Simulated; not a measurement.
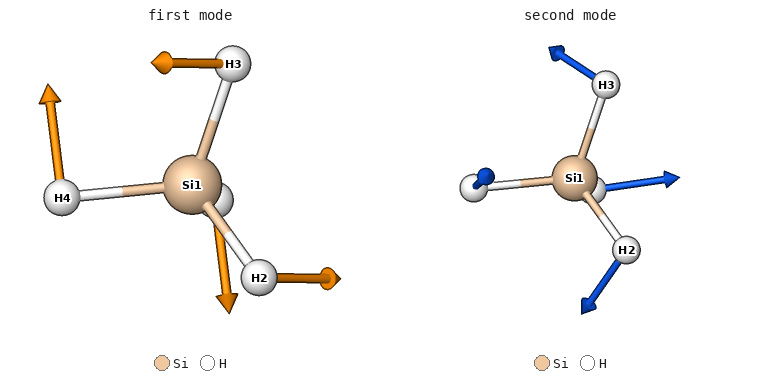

The system is H4Si, charge +1, spin multiplicity 2; the picture shows the reference structure; its two panels give the patterns of the first and the second mode as arrows. First axis: normal mode 4 (940 cm⁻¹, of the parent). Second axis: normal mode 5 (940 cm⁻¹, of the parent). Nothing is relaxed (straight displacements along the two mass-weighted modes). The scan uses a 15 × 15 grid; 120 points were computed and 105 follow by symmetry. Points are written as (first, second). Energies are in eV, from the lowest grid point. Energies and slopes of some neighbouring points disagree (a jump in structure or state, or too coarse a mesh). Near the degeneracy a single determinant is a rough description. Computed with UKS PBE-D4/def2-TZVP.

Its coordinates:

| atom | x (Å) | y (Å) | z (Å) |
| --- | --- | --- | --- |
| Si | 0.0000 | 0.0000 | 0.0000 |
| H | 0.0117 | -0.0199 | 1.4933 |
| H | 1.4041 | 0.0116 | -0.5087 |
| H | -0.7121 | 1.2234 | -0.4760 |
| H | -0.7037 | -1.2151 | -0.5085 |

Range: normal mode 4 (940 cm⁻¹, of the parent) from −1.004 to 1.004 amu½·Å; normal mode 5 (940 cm⁻¹, of the parent) from −1.004 to 1.004 amu½·Å.

> What landscape does the calculation give?

The lowest grid point is at (0.000 amu½·Å, 0.717 amu½·Å). Some other grid points that lie below all their computed neighbours, which need not make them true minima: (−0.574 amu½·Å, −0.287 amu½·Å) (0.0036 eV higher); (0.574 amu½·Å, −0.287 amu½·Å) (0.0036 eV higher). The highest grid point, (−1.004 amu½·Å, 1.004 amu½·Å), lies 1.82 eV above the lowest.

| second ↓, first → | −1.004 | −0.861 | −0.717 | −0.574 | −0.430 | −0.287 | −0.143 | 0.000 | 0.143 | 0.287 | 0.430 | 0.574 | 0.717 | 0.861 | 1.004 |
| --- | --- | --- | --- | --- | --- | --- | --- | --- | --- | --- | --- | --- | --- | --- | --- |
| 1.004 | 1.82 | 1.36 | 0.98 | 0.67 | 0.43 | 0.27 | 0.17 | 0.14 | 0.17 | 0.27 | 0.43 | 0.67 | 0.98 | 1.36 | 1.82 |
| 0.861 | 1.64 | 1.20 | 0.84 | 0.54 | 0.32 | 0.16 | 0.07 | 0.04 | 0.07 | 0.16 | 0.32 | 0.54 | 0.84 | 1.20 | 1.64 |
| 0.717 | 1.51 | 1.09 | 0.75 | 0.47 | 0.26 | 0.11 | 0.03 | 0.00 | 0.03 | 0.11 | 0.26 | 0.47 | 0.75 | 1.09 | 1.51 |
| 0.574 | 1.42 | 1.03 | 0.71 | 0.45 | 0.26 | 0.12 | 0.04 | 0.02 | 0.04 | 0.12 | 0.26 | 0.45 | 0.71 | 1.03 | 1.42 |
| 0.430 | 1.10 | 0.89 | 0.73 | 0.49 | 0.31 | 0.18 | 0.11 | 0.09 | 0.11 | 0.18 | 0.31 | 0.49 | 0.73 | 0.89 | 1.10 |
| 0.287 | 0.82 | 0.64 | 0.52 | 0.48 | 0.41 | 0.30 | 0.23 | 0.21 | 0.23 | 0.30 | 0.41 | 0.48 | 0.52 | 0.64 | 0.82 |
| 0.143 | 0.60 | 0.43 | 0.33 | 0.29 | 0.32 | 0.41 | 0.40 | 0.39 | 0.40 | 0.41 | 0.32 | 0.29 | 0.33 | 0.43 | 0.60 |
| 0.000 | 0.43 | 0.27 | 0.18 | 0.15 | 0.18 | 0.27 | 0.42 | 0.61 | 0.42 | 0.27 | 0.18 | 0.15 | 0.18 | 0.27 | 0.43 |
| −0.143 | 0.31 | 0.16 | 0.07 | 0.05 | 0.09 | 0.18 | 0.32 | 0.51 | 0.32 | 0.18 | 0.09 | 0.05 | 0.07 | 0.16 | 0.31 |
| −0.287 | 0.25 | 0.10 | 0.02 | 0.00 | 0.04 | 0.13 | 0.26 | 0.44 | 0.26 | 0.13 | 0.04 | 0.00 | 0.02 | 0.10 | 0.25 |
| −0.430 | 0.24 | 0.11 | 0.03 | 0.01 | 0.04 | 0.13 | 0.26 | 0.43 | 0.26 | 0.13 | 0.04 | 0.01 | 0.03 | 0.11 | 0.24 |
| −0.574 | 0.30 | 0.17 | 0.09 | 0.07 | 0.11 | 0.19 | 0.31 | 0.48 | 0.31 | 0.19 | 0.11 | 0.07 | 0.09 | 0.17 | 0.30 |
| −0.717 | 0.42 | 0.29 | 0.22 | 0.20 | 0.23 | 0.31 | 0.43 | 0.59 | 0.43 | 0.31 | 0.23 | 0.20 | 0.22 | 0.29 | 0.42 |
| −0.861 | 0.61 | 0.49 | 0.42 | 0.41 | 0.43 | 0.51 | 0.62 | 0.78 | 0.62 | 0.51 | 0.43 | 0.41 | 0.42 | 0.49 | 0.61 |
| −1.004 | 0.87 | 0.76 | 0.70 | 0.68 | 0.71 | 0.78 | 0.89 | 1.05 | 0.89 | 0.78 | 0.71 | 0.68 | 0.70 | 0.76 | 0.87 |

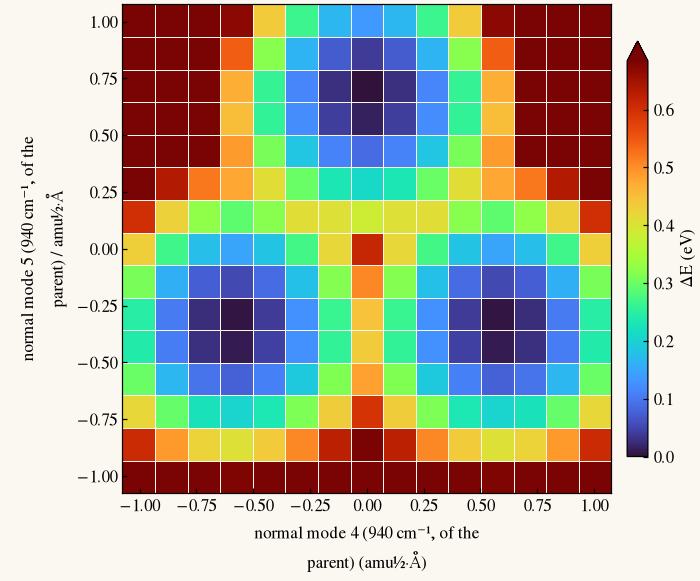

The picture shows one coloured cell a grid point, one colour for all values above the top of the scale.

Each point was launched as `dft run input.yaml --threads 1 --pin off --max-ram 2560MiB --backend cpu --events-out ev --progress --plain --runs-dir out`. The whole map (120 points run) took 4.7 min on 1 thread of Arm Neoverse V2 (shared host).
